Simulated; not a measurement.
Consider Au(100).

The structure is that after relaxation.

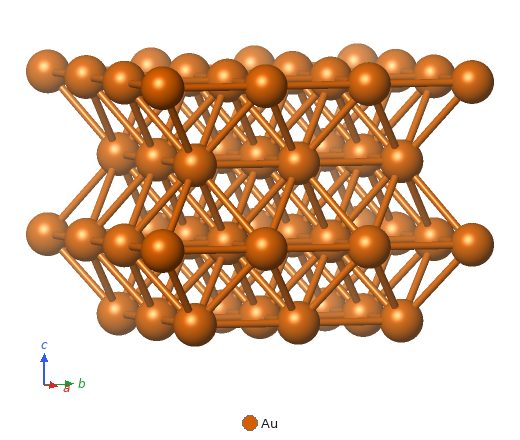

The structure (gold orange). 3×3×1 cells are drawn. Some periodic images of atoms are drawn too.

The cell holds 4 atoms: 4 Au. Cell: a = 2.885 Å, b = 2.885 Å, c = 24.120 Å, α = 90.0°, β = 90.0°, γ = 90.0°. Vacuum lies along c.

```
Au
1.0
     2.88500    0.00000    0.00000
     0.00000    2.88500    0.00000
     0.00000    0.00000   24.12000
Au
4
Cartesian
  1.4425 1.4425 9.0000
  0.0000 0.0000 11.0400
  1.4425 1.4425 13.1890
  0.0000 0.0000 15.3127
```

Level of theory: plane-wave DFT, PBE, built-in PAW. Run with cutoff 420 eV, 10×10×1 k-mesh, smearing width 0.1 eV, metal Au, face 100, adsorbate Cs, site bridge, 4 layers, coverage 0, PAW set soft 2. Values taken over the cell's volume include its vacuum.

Running mean over 2.04 Å of the planar mean; the ramp of the sawtooth is left out.

**Question.** Predict the electron's electrostatic potential energy less the Fermi level against z.

In the vacuum the potential turns flat, and its height over the Fermi level, 5.09 eV, is the work function of the face beside that plateau.

Table of electron's electrostatic potential energy less the Fermi level by z:

```csv
z (Å),electron's electrostatic potential energy less the Fermi level (eV)
4,5.05
6,5.00
8,-2.01
10,-8.56
12,-7.75
14,-7.86
16,-4.69
18,5.00
20,5.09
```

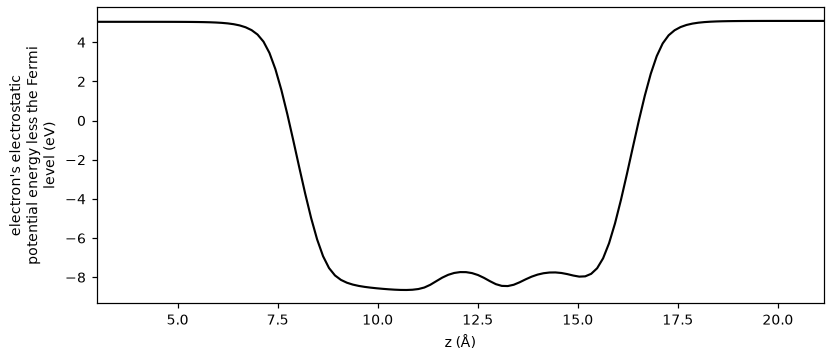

Electron's electrostatic potential energy less the Fermi level, plotted against z.

Measured cost of this study's runs, whether or not they are used above, all on 4 threads of Arm Neoverse V1, shared host:

| run | level | formula | atoms | k-mesh | cutoff | wall time |
| --- | --- | --- | --- | --- | --- | --- |
| relaxation of atoms | PBE | Au | 4 | 10×10×1 | 420 eV | 14 s |
| relaxation of atoms | PBE | CsAu36 | 37 | 4×4×1 | 420 eV | 44 min |
| relaxation of atoms and DOS | PBE | CsAu16 | 17 | 5×5×1 | 420 eV | 7.6 min |
| SCF | revPBE | CsAu16 | 17 | 5×5×1 | 420 eV | 86 s |
| SCF | PBE | CsAu16 | 17 | 5×5×1 | 1034 eV | 4.9 min |
| SCF | r2SCAN | CsAu16 | 17 | 5×5×1 | 500 eV | 2.8 min |
| SCF | PBE | CsAu16 | 17 | 5×5×1 | 1200 eV | 5.4 min |
| relaxation of atoms and DOS (altered settings) | PBE | CsAu16 | 17 | 5×5×1 | 420 eV | 7.8 min |
| relaxation of atoms (altered settings) | PBE | Au | 4 | 10×10×1 | 420 eV | 17 s |

[Logs are printed without paths, hosts, clocks, repeated set-up lines and the standing remarks that a program may print on its own settings, such as how far it seeks lower states.]

[Hosts, paths, dates, database ids (printed as entryN), source tags and the programs' standing remarks are cut or masked in the printed files.]

[Maps of the electrostatic potential energy from the program leave out the sawtooth potential of an applied field or a dipole correction, so their vacuum need not be flat; planar profiles and work functions include it.]
